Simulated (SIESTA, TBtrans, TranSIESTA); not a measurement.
# Transport through 5 atomic layers of AlAs(001), As-terminated, between Al(100) leads, part 3 of 4

Which level of theory is enough for the transmission of 5 atomic layers of AlAs(001), As-terminated, between Al(100) leads? The current runs along the third cell vector; the first and last atoms are layers of the leads.

SIESTA 5.4.2, TranSIESTA 5.4.2 and TBtrans 5.4.2; PBE, numerical atomic orbitals (DZP), PseudoDojo norm-conserving files converted to PSML; other levels are named step by step (the session's first sound run).

So far. Step 2 (The electrode): SIESTA lists orbital radii in bohr. The longest on the lead's atoms, 7.97 bohr, is 4.22 Å, so two such orbitals overlap up to 8.43 Å; the nearest atoms of layers two apart are 10.30 Å apart. The projectors of the pseudopotentials let the Hamiltonian reach a little farther than the overlap. Step 3 (The junction at zero bias, case PBE, DZP): The open region is not held to a fixed charge; it ends 0.0033 electron over neutrality, which is small.

## Step 4: T(E) at 0 V, case PBE, DZP

This step: PBE, numerical atomic orbitals (DZP), PseudoDojo norm-conserving files converted to PSML; open system by non-equilibrium Green functions (TBtrans 5.4.2).

T(E) comes from the Green function of the saved Hamiltonian with both leads attached, energy by energy.

Contents of TBT.fdf:

```
TS.Voltage 0 eV
%block TBT.k
  12 0 0 0.0
  0 12 0 0.0
  0 0 1 0.0
%endblock TBT.k
%block TBT.Contour.line
  from -1.02 eV to 1.02 eV
  delta 0.04 eV
  method mid-rule
%endblock TBT.Contour.line
TBT.T.Bulk true
TBT.DOS.Gf true
TBT.T.Eig 0
TBT.Elecs.Eta 0.0001 eV
%include DEV.fdf
```

On the command line:

```sh
$ OMP_NUM_THREADS=1 mpirun -n 4 tbtrans TBT.fdf > dzp.tbt0.out
```

Log:

```text
[set-up: chosen lines alone; mixer, timer, moment and ruler lines and repeats of a warning are left out throughout]
                           *  WELCOME TO TBtrans  *
reinit: Reading from file TBT.fdf
reinit: System Label: DEV
tbt: Number of transport k-points = 74
tbt: Electronic temperature (reference)             =  300.0000 K
tbt: No applied bias
tbt:           >> Electrodes <<
tbt: >> Left
tbt:   Chemical shift                               =    0.000000 eV
tbt:   Electronic temperature                       =  300.000000 K
tbt:   Electrode self-energy imaginary Eta          =  0.1000E-03 eV
tbt: >> Right
tbt:   Chemical shift                               =    0.000000 eV
tbt:   Electronic temperature                       =  300.000000 K
tbt:   Electrode self-energy imaginary Eta          =  0.1000E-03 eV
ts:              >> TBtrans contour <<
 Left principal cell is perfect!
 Right principal cell is perfect!
Region (15): [A]-device
  [ 9 -- 23 ]
  [ 1 -- 8 ]
  [ 9 -- 14 ]
  [ 24 -- 31 ]
  [ 17 -- 23 ]
Region (3): [TRI] device region
tbt: [memory] sum of electrode and sparse: 22.988 MB
tbt: Estimated file size of DEV.TBT.nc: 6.069 MB
[...]
Currents (ensure entire Fermi function window):
Left -> Right, V [V] / I [A]:  0.00000     V /  0.00000     A
Left -> Right, V [V] / P [W]:  0.00000     V /  0.00000     W
```

Wall time 2.5 min (4 MPI ranks of Arm Neoverse V1, shared host); peak memory 0.26 GiB.

Numbers from this step:

```
transmission at the Fermi level : 0.3094
open channels of the lead       : 3.173
conductance                     : 0.3218 G₀
conductance per area            : 1.53e14 S/m²
```

One spin. Transmission against energy, zero at the Fermi level:

| energy (eV) | transmission |
| --- | --- |
| -1.000 | 0.226 |
| -0.800 | 0.214 |
| -0.600 | 0.204 |
| -0.400 | 0.223 |
| -0.200 | 0.289 |
| 0.000 | 0.309 |
| 0.200 | 0.435 |
| 0.400 | 0.552 |
| 0.600 | 0.633 |
| 0.800 | 0.662 |
| 1.000 | 0.763 |

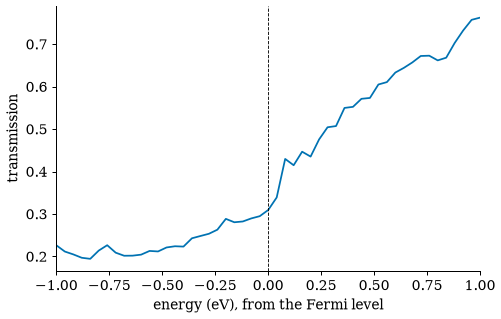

Transmission against energy.

At the mean Fermi level; k in fractions of b1, b2. Transmission by k, the first 40 of 74 rows:

| k1 | k2 | weight | t |
| --- | --- | --- | --- |
| -0.4167 | 0 | 0.01389 | 0.04451 |
| -0.3333 | 0 | 0.01389 | 0.2105 |
| -0.25 | 0 | 0.01389 | 0.2815 |
| -0.1667 | 0 | 0.01389 | 0.4997 |
| -0.08333 | 0 | 0.01389 | 0.4003 |
| 0 | 0 | 0.006944 | 0.3009 |
| 0.5 | 0 | 0.006944 | 0.001208 |
| -0.4167 | 0.08333 | 0.01389 | 0.02495 |
| -0.3333 | 0.08333 | 0.01389 | 0.1477 |
| -0.25 | 0.08333 | 0.01389 | 0.05407 |
| -0.1667 | 0.08333 | 0.01389 | 0.09092 |
| -0.08333 | 0.08333 | 0.01389 | 0.1992 |
| 0 | 0.08333 | 0.01389 | 0.3972 |
| 0.08333 | 0.08333 | 0.01389 | 0.1992 |
| 0.1667 | 0.08333 | 0.01389 | 0.09092 |
| 0.25 | 0.08333 | 0.01389 | 0.05407 |
| 0.3333 | 0.08333 | 0.01389 | 0.1477 |
| 0.4167 | 0.08333 | 0.01389 | 0.02495 |
| 0.5 | 0.08333 | 0.01389 | 0.01368 |
| -0.4167 | 0.1667 | 0.01389 | 0.2667 |
| -0.3333 | 0.1667 | 0.01389 | 0.481 |
| -0.25 | 0.1667 | 0.01389 | 0.3917 |
| -0.1667 | 0.1667 | 0.01389 | 0.38 |
| -0.08333 | 0.1667 | 0.01389 | 0.08609 |
| 0 | 0.1667 | 0.01389 | 0.497 |
| 0.08333 | 0.1667 | 0.01389 | 0.08609 |
| 0.1667 | 0.1667 | 0.01389 | 0.38 |
| 0.25 | 0.1667 | 0.01389 | 0.3917 |
| 0.3333 | 0.1667 | 0.01389 | 0.481 |
| 0.4167 | 0.1667 | 0.01389 | 0.2667 |
| 0.5 | 0.1667 | 0.01389 | 0.06615 |
| -0.4167 | 0.25 | 0.01389 | 0.3641 |
| -0.3333 | 0.25 | 0.01389 | 0.5956 |
| -0.25 | 0.25 | 0.01389 | 0.4642 |
| -0.1667 | 0.25 | 0.01389 | 0.3882 |
| -0.08333 | 0.25 | 0.01389 | 0.05526 |
| 0 | 0.25 | 0.01389 | 0.2815 |
| 0.08333 | 0.25 | 0.01389 | 0.05526 |
| 0.1667 | 0.25 | 0.01389 | 0.3882 |
| 0.25 | 0.25 | 0.01389 | 0.4642 |

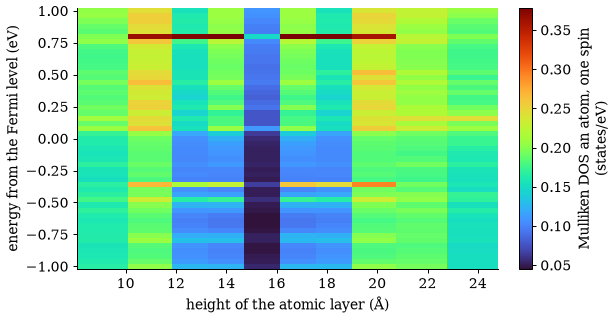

Mulliken DOS an atom, one spin over height of the atomic layer and energy from the Fermi level.

One spin. The open channels of the lead by energy, zero at the Fermi level:

| energy (eV) | open channels of the lead |
| --- | --- |
| -1.000 | 3.09 |
| -0.880 | 3.14 |
| -0.760 | 3.03 |
| -0.640 | 3.03 |
| -0.520 | 3.01 |
| -0.400 | 3.06 |
| -0.280 | 3.14 |
| -0.160 | 3.26 |
| -0.040 | 3.31 |
| 0.000 | 3.17 |
| 0.040 | 3.23 |
| 0.160 | 3.13 |
| 0.280 | 3.19 |
| 0.400 | 3.35 |
| 0.520 | 3.55 |
| 0.640 | 3.60 |
| 0.760 | 3.60 |
| 0.880 | 3.55 |
| 1.000 | 3.66 |

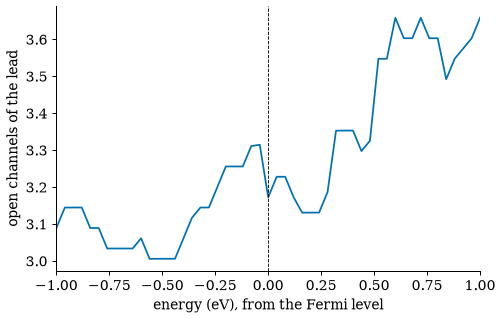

Open channels of the lead, plotted against energy.

One spin; device region. Table of density of states, device by energy, zero at the Fermi level; read off at these points:

| energy (eV) | density of states, device (states/eV) |
| --- | --- |
| -1.000 | 2.40 |
| -0.840 | 2.17 |
| -0.680 | 2.17 |
| -0.520 | 2.34 |
| -0.400 | 2.23 |
| -0.360 | 3.17 |
| -0.240 | 2.17 |
| -0.080 | 2.23 |
| 0.000 | 2.32 |
| 0.080 | 3.15 |
| 0.160 | 3.12 |
| 0.240 | 3.02 |
| 0.400 | 2.86 |
| 0.440 | 3.09 |
| 0.520 | 3.00 |
| 0.680 | 2.80 |
| 0.800 | 4.36 |
| 0.840 | 2.93 |
| 1.000 | 3.07 |

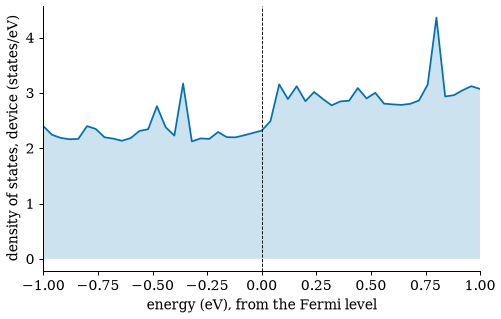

Density of states, device, plotted against energy.

The conductance is 0.322 G0. By hand: With G0 = 2e²/h = 77.48 µS, G = 0.322 × 77.48 µS = 24.9 µS, a resistance of 40.1 kΩ a cell. Per area that is a resistance of 0.00655 Ω µm², or 5.89 fΩ m² once the contact resistance of the lead's 3.234 channels (thermal mean) is taken off.

## Step 5: Self-consistent junction, 0 V

This step: PBE, numerical atomic orbitals (TZP), PseudoDojo norm-conserving files converted to PSML; open system by non-equilibrium Green functions (TranSIESTA 5.4.2).

Changed here: basis TZP, energy shift 0.002 Ry. A smaller basis is cheaper as a rule and a larger one more complete; the conductance shows what that is worth. The electrode was run again at this level first.

Contents of DEV.fdf:

```
SystemLabel DEV
NumberOfAtoms 31
NumberOfSpecies 2
%block ChemicalSpeciesLabel
  1 13 Al
  2 33 As
%endblock ChemicalSpeciesLabel
LatticeConstant 1.0 Ang
%block LatticeVectors
  4.040000 0.000000 0.000000
  0.000000 4.040000 0.000000
  0.000000 0.000000 32.862418
%endblock LatticeVectors
AtomicCoordinatesFormat Ang
%block AtomicCoordinatesAndAtomicSpecies
  0.000000 0.000000 1.010000 1
  2.020000 2.020000 1.010000 1
  2.020000 0.000000 3.030000 1
  0.000000 2.020000 3.030000 1
  0.000000 0.000000 5.050000 1
  2.020000 2.020000 5.050000 1
  2.020000 0.000000 7.070000 1
  0.000000 2.020000 7.070000 1
  0.000000 0.000000 9.090000 1
  2.020000 2.020000 9.090000 1
  2.020000 0.000000 11.110000 1
  0.000000 2.020000 11.110000 1
  0.000000 0.000000 12.548749 2
  2.020000 0.000000 13.984979 1
  2.020000 2.020000 15.421209 2
  0.000000 2.020000 16.857439 1
  0.000000 0.000000 18.293669 2
  2.020000 0.000000 19.732418 1
  0.000000 2.020000 19.732418 1
  0.000000 0.000000 21.752418 1
  2.020000 2.020000 21.752418 1
  2.020000 0.000000 23.772418 1
  0.000000 2.020000 23.772418 1
  0.000000 0.000000 25.792418 1
  2.020000 2.020000 25.792418 1
  2.020000 0.000000 27.812418 1
  0.000000 2.020000 27.812418 1
  0.000000 0.000000 29.832418 1
  2.020000 2.020000 29.832418 1
  2.020000 0.000000 31.852418 1
  0.000000 2.020000 31.852418 1
%endblock AtomicCoordinatesAndAtomicSpecies
XC.Functional GGA
XC.Authors PBE
PAO.BasisSize TZP
PAO.EnergyShift 0.002 Ry
PAO.SplitNorm 0.15
Mesh.Cutoff 250 Ry
ElectronicTemperature 300 K
Spin non-polarized
MaxSCFIterations 200
SCF.MustConverge true
SCF.DM.Tolerance 0.002
SCF.H.Tolerance 0.03 eV
TS.SCF.DM.Tolerance 0.0001
TS.SCF.H.Tolerance 2.205e-04 Ry
SCF.Mixer.Method Pulay
SCF.Mixer.Weight 0.05
SCF.Mixer.History 10
WriteMullikenPop 1
%block kgrid.MonkhorstPack
  6 0 0 0.0
  0 6 0 0.0
  0 0 2 0.0
%endblock kgrid.MonkhorstPack
%block TS.Elecs
  Left
  Right
%endblock TS.Elecs
%block TS.Elec.Left
  HS ELEC.TSHS
  DM-init bulk
  chemical-potential Left
  semi-inf-direction -A3
  electrode-position 1
  bulk true
  Eta 0.0001 eV
  Out-of-core true
  tbt.Out-of-core false
%endblock TS.Elec.Left
%block TS.Elec.Right
  HS ELEC.TSHS
  DM-init bulk
  chemical-potential Right
  semi-inf-direction +A3
  electrode-position end -1
  bulk true
  Eta 0.0001 eV
  Out-of-core true
  tbt.Out-of-core false
%endblock TS.Elec.Right
%block TS.ChemPots
  Left
  Right
%endblock TS.ChemPots
%block TS.ChemPot.Left
  mu V/2
  contour.eq
    begin
      C-Left
      T-Left
    end
%endblock TS.ChemPot.Left
%block TS.Contour.C-Left
  part circle
  from -60.0 eV + V/2 to -10 kT + V/2
  points 40
  method g-legendre
%endblock TS.Contour.C-Left
%block TS.Contour.T-Left
  part tail
  from prev to inf
  points 10
  method g-fermi
%endblock TS.Contour.T-Left
%block TS.ChemPot.Right
  mu -V/2
  contour.eq
    begin
      C-Right
      T-Right
    end
%endblock TS.ChemPot.Right
%block TS.Contour.C-Right
  part circle
  from -60.0 eV - V/2 to -10 kT - V/2
  points 40
  method g-legendre
%endblock TS.Contour.C-Right
%block TS.Contour.T-Right
  part tail
  from prev to inf
  points 10
  method g-fermi
%endblock TS.Contour.T-Right
TS.Elecs.Neglect.Principal true
TS.Contours.Eq.Pole 2.5 eV
%block TS.Contours.nEq
  neq
%endblock TS.Contours.nEq
%block TS.Contour.nEq.neq
  part line
  from -|V|/2 - 5 kT to |V|/2 + 5 kT
  delta 0.02 eV
  method mid-rule
%endblock TS.Contour.nEq.neq
Diag.ParallelOverK true
SaveElectrostaticPotential true
DM.UseSaveDM true
SolutionMethod transiesta
TS.Voltage 0 eV
TS.SCF.dQ.Converge false
TS.Contours.nEq.Eta 0.005 eV
```

On the command line:

```sh
$ OMP_NUM_THREADS=1 mpirun -n 4 siesta DEV.fdf > long.scf0.out
```

Log:

```text
[set-up: chosen lines alone; mixer, timer, moment and ruler lines and repeats of a warning are left out throughout]
                           *  WELCOME TO SIESTA  *
reinit: Reading from file DEV.fdf
reinit: System Label: DEV
Semicore shell(s) with 10 electrons included in the valence for As
# WARNING: This information might be incomplete!
siesta: System type = bulk
initatomlists: Number of atoms, orbitals, and projectors:     31   542   558
redata: Spin configuration                          = none
redata: Mesh Cutoff                                 =   250.0000 Ry
redata: Max. number of SCF Iter                     =      200
Total number of electrons:   129.000000
siesta: k-grid: Number of k-points = 46
Electrode: Left has very few k-points in the semi-infinite direction, at least 20 is recommended.
ts: Voltage                                         =    0.0000 Volts
ts: Electronic temperature                          =  300.000000 K
ts: Solution method                                 =    BTD
ts:           >> Electrodes <<
ts: >> Left
ts:   Semi-infinite direction for electrode         = negative wrt. E3
ts:   Chemical shift                                =    0.000000 eV
ts:   Electronic temperature                        =  300.000000 K
ts:   Bulk H, S in electrode region                 =    T
ts: >> Right
ts:   Semi-infinite direction for electrode         = positive wrt. E3
ts:   Chemical shift                                =    0.000000 eV
ts:   Electronic temperature                        =  300.000000 K
ts:   Bulk H, S in electrode region                 =    T
ts:            >> Residual contour <<
ts:    Number of poles                              =   16
ts:          >> Equilibrium contour <<
 Left principal cell is extending out with 512 elements:
    Atom 8 connects with atom 2
    Orbital 134 connects with orbital 32
    Hamiltonian value: |H(134,13360)|@R=2 =  0.751E-05 eV
    Overlap          :  S(134,13360)|@R=2 =  0.249E-08
 Right principal cell is extending out with 512 elements:
    Atom 2 connects with atom 8
    Orbital 32 connects with orbital 134
    Hamiltonian value: |H(32,20126)|@R=-2 =  0.751E-05 eV
    Overlap          :  S(32,20126)|@R=-2 =  0.249E-08
Attempting to read DM, EDM from TSDE file... Failed...
Attempting to read DM from file... Failed...
transiesta: Initialization run using siesta
InitMesh: MESH = 40 x 40 x 320 = 512000
InitMesh: Mesh cutoff (required, used) =   250.000   262.061 Ry
[...]
iscf     Eharris(eV)        E_KS(eV)     FreeEng(eV)     dDmax    Ef(eV) dHmax(eV)
   scf:    1   -10146.473374   -10371.058815   -10371.075582  1.682380 -5.862901 81.537223
   scf:    2    -8123.439436    -9762.910922    -9762.945396  1.297415 -7.467616300.049170
   scf:    3   -10416.761113   -10420.405093   -10420.426400  1.131671 -6.053730  5.618433
   scf:    4   -10421.511010   -10421.109198   -10421.132676  0.042470 -6.073589  5.135548
   scf:    5   -10421.429377   -10421.333709   -10421.358094  0.037891 -6.126076  4.219086
[... further lines left out ...]
ts-scf:  198   128261.733756    42371.733138    42371.733138997.178190 -6.323809**********
ts-q:   163.456    21.976  -129.151    21.976     1.902 -0.468E+02
ts-scf:  199    39699.313545    40287.321428    40287.321428702.499151 -6.323809**********
ts-q:   172.676    21.976  -143.325    21.976     0.456 -0.532E+02
ts-scf:  200    61489.641417    48987.389454    48987.389454603.843542 -6.323809**********
SCF_NOT_CONV: SCF did not converge in maximum number of steps (required).
[...]
Stopping Program from Node:    3
```

The job ended after 1.9 h (4 MPI ranks; peak memory 2.7 GiB).

The run stopped without converging, so none of its numbers is a property of the system.

The cycle did not converge within its cap.

## Step 6: Self-consistent junction, 0 V, case functional LDA

This step: LDA, numerical atomic orbitals (DZP), PseudoDojo norm-conserving files converted to PSML; open system by non-equilibrium Green functions (TranSIESTA 5.4.2).

Changed here: functional LDA. The functional moves the levels of the channel against the Fermi level. The electrode was run again at this level first.

DEV.fdf, as its differences from that of step 5:

```diff
@@ -47,6 +47,6 @@
 %endblock AtomicCoordinatesAndAtomicSpecies
-XC.Functional GGA
-XC.Authors PBE
-PAO.BasisSize TZP
-PAO.EnergyShift 0.002 Ry
+XC.Functional LDA
+XC.Authors PW92
+PAO.BasisSize DZP
+PAO.EnergyShift 0.01 Ry
 PAO.SplitNorm 0.15
```

On the command line:

```sh
$ OMP_NUM_THREADS=1 mpirun -n 4 siesta DEV.fdf > lda.scf0.out
```

Log:

```text
[...]
initatomlists: Number of atoms, orbitals, and projectors:     31   418   558
siesta: k-grid: Number of k-points = 46
ts: Voltage                                         =    0.0000 Volts
Attempting to read DM, EDM from TSDE file... Failed...
Attempting to read DM from file... Failed...
InitMesh: MESH = 40 x 40 x 320 = 512000
[...]
iscf     Eharris(eV)        E_KS(eV)     FreeEng(eV)     dDmax    Ef(eV) dHmax(eV)
[...]
ts-scf:   16   -10981.182965   -10981.178032   -10981.178032  0.000182 -5.063654  0.020784
[...]
ts-scf:   18   -10981.176689   -10981.175833   -10981.175833  0.000065 -5.063654  0.003750
ts-q:    78.726    21.614     2.309    21.614     2.354  0.296E-02
ts-scf:   19   -10981.176077   -10981.175948   -10981.175948  0.000048 -5.063654  0.001298
[...]
SCF Convergence by DM+H criterion
max |DM_out - DM_in|         :     0.0000481551
max |H_out - H_in|      (eV) :     0.0012984660
     Q(TS) - Q(dev)          :     0.0029617940
SCF cycle converged after 19 iterations
Total charge                  [Q]  :    129.00296
Excess charge                [dQ]  :  2.96179E-03
siesta:         Total =  -10444.892612
siesta:         Fermi =      -5.063654
Job completed
```

Wall time 5.8 min (4 MPI ranks); peak memory 1.6 GiB.

The open region is not held to a fixed charge; it ends 0.0030 electron over neutrality, which is small. The largest force on an atom between the electrode layers and over 3 Å from them is 2.3 eV/Å, so this geometry lies well off its minimum at this level.

## Step 7: T(E) at 0 V, case functional LDA

This step: LDA, numerical atomic orbitals (DZP), PseudoDojo norm-conserving files converted to PSML; open system by non-equilibrium Green functions (TBtrans 5.4.2).

TBT.fdf is that of step 4.

On the command line:

```sh
$ OMP_NUM_THREADS=1 mpirun -n 4 tbtrans TBT.fdf > lda.tbt0.out
```

Log:

```text
[set-up: chosen lines alone; mixer, timer, moment and ruler lines and repeats of a warning are left out throughout]
                           *  WELCOME TO TBtrans  *
reinit: Reading from file TBT.fdf
reinit: System Label: DEV
tbt: Number of transport k-points = 74
tbt: Electronic temperature (reference)             =  300.0000 K
tbt: No applied bias
tbt:           >> Electrodes <<
tbt: >> Left
tbt:   Chemical shift                               =    0.000000 eV
tbt:   Electronic temperature                       =  300.000000 K
[...]
tbt:   Electronic temperature                       =  300.000000 K
tbt:   Electrode self-energy imaginary Eta          =  0.1000E-03 eV
ts:              >> TBtrans contour <<
 Left principal cell is perfect!
 Right principal cell is perfect!
Region (15): [A]-device
  [ 9 -- 23 ]
  [ 1 -- 8 ]
  [ 9 -- 14 ]
  [ 24 -- 31 ]
  [ 17 -- 23 ]
Region (3): [TRI] device region
tbt: [memory] sum of electrode and sparse: 22.984 MB
tbt: Estimated file size of DEV.TBT.nc: 6.069 MB
[...]
Currents (ensure entire Fermi function window):
Left -> Right, V [V] / I [A]:  0.00000     V /  0.00000     A
Left -> Right, V [V] / P [W]:  0.00000     V /  0.00000     W
```

Elapsed: 2.4 min, on 4 MPI ranks; peak memory 0.26 GiB.

One spin. The transmission by energy, zero at the Fermi level:

| energy (eV) | transmission |
| --- | --- |
| -1.000 | 0.240 |
| -0.920 | 0.217 |
| -0.800 | 0.231 |
| -0.720 | 0.216 |
| -0.600 | 0.214 |
| -0.520 | 0.220 |
| -0.400 | 0.235 |
| -0.320 | 0.260 |
| -0.200 | 0.301 |
| -0.120 | 0.303 |
| 0.000 | 0.325 |
| 0.120 | 0.434 |
| 0.200 | 0.467 |
| 0.320 | 0.540 |
| 0.400 | 0.595 |
| 0.480 | 0.612 |
| 0.600 | 0.667 |
| 0.720 | 0.697 |
| 0.800 | 0.703 |
| 0.880 | 0.743 |
| 1.000 | 0.781 |

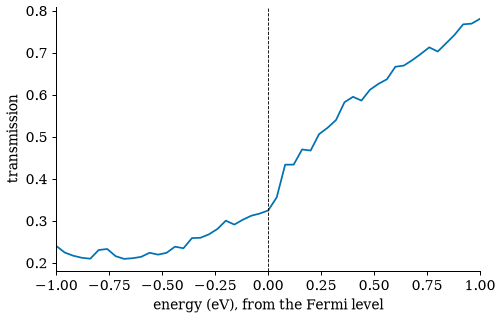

Transmission against energy.

The conductance is 0.339 G0, 5.4 % over that of the case PBE, DZP. Per area that is a resistance of 0.00621 Ω µm², or 5.57 fΩ m² once the contact resistance of the lead's 3.304 channels (thermal mean) is taken off.

## Step 8: Self-consistent junction, 0 V, case energy shift 0.02 Ry

This step: PBE, numerical atomic orbitals (DZP), PseudoDojo norm-conserving files converted to PSML; open system by non-equilibrium Green functions (TranSIESTA 5.4.2).

Changed here: energy shift 0.02 Ry. The energy shift sets how far the orbitals reach: a smaller one gives longer tails, which matter for tunnelling. The electrode was run again at this level first.

DEV.fdf, as its differences from that of step 6:

```diff
@@ -47,6 +47,6 @@
 %endblock AtomicCoordinatesAndAtomicSpecies
-XC.Functional LDA
-XC.Authors PW92
+XC.Functional GGA
+XC.Authors PBE
 PAO.BasisSize DZP
-PAO.EnergyShift 0.01 Ry
+PAO.EnergyShift 0.02 Ry
 PAO.SplitNorm 0.15
```

On the command line:

```sh
$ OMP_NUM_THREADS=1 mpirun -n 4 siesta DEV.fdf > short.scf0.out
```

Log:

```text
[...]
initatomlists: Number of atoms, orbitals, and projectors:     31   418   558
siesta: k-grid: Number of k-points = 46
ts: Voltage                                         =    0.0000 Volts
Attempting to read DM, EDM from TSDE file... Failed...
Attempting to read DM from file... Failed...
InitMesh: MESH = 40 x 40 x 320 = 512000
[...]
iscf     Eharris(eV)        E_KS(eV)     FreeEng(eV)     dDmax    Ef(eV) dHmax(eV)
[...]
ts-scf:   14   -10931.200055   -10931.147817   -10931.147817  0.000427 -3.938537  0.029772
[...]
ts-scf:   16   -10931.113057   -10931.112151   -10931.112151  0.000015 -3.938537  0.004109
ts-q:    78.713    21.679     2.295    21.679     2.318  0.473E-02
ts-scf:   17   -10931.112426   -10931.112283   -10931.112283  0.000049 -3.938537  0.002963
[...]
SCF Convergence by DM+H criterion
max |DM_out - DM_in|         :     0.0000487901
max |H_out - H_in|      (eV) :     0.0029630852
     Q(TS) - Q(dev)          :     0.0047320662
SCF cycle converged after 17 iterations
Total charge                  [Q]  :    129.00473
Excess charge                [dQ]  :  4.73207E-03
siesta:         Total =  -10414.603391
siesta:         Fermi =      -3.938537
Job completed
```

The job ended after 3.8 min (4 MPI ranks; peak memory 1.2 GiB).

The open region is not held to a fixed charge; it ends 0.0047 electron over neutrality, which is small. The largest force on an atom between the electrode layers and over 3 Å from them is 2.7 eV/Å, so this geometry lies well off its minimum at this level.

(Continued in part 4 of 4.)

[Logs are printed without paths, hosts, clocks, repeated set-up lines and the standing remarks that a program may print on its own settings, such as how far it seeks lower states.]

[Hosts, paths, dates, database ids (printed as entryN), source tags and the programs' standing remarks are cut or masked in the printed files.]

[The hand estimate by Mott's formula is printed only where it lies within 25 % of the full integral.]
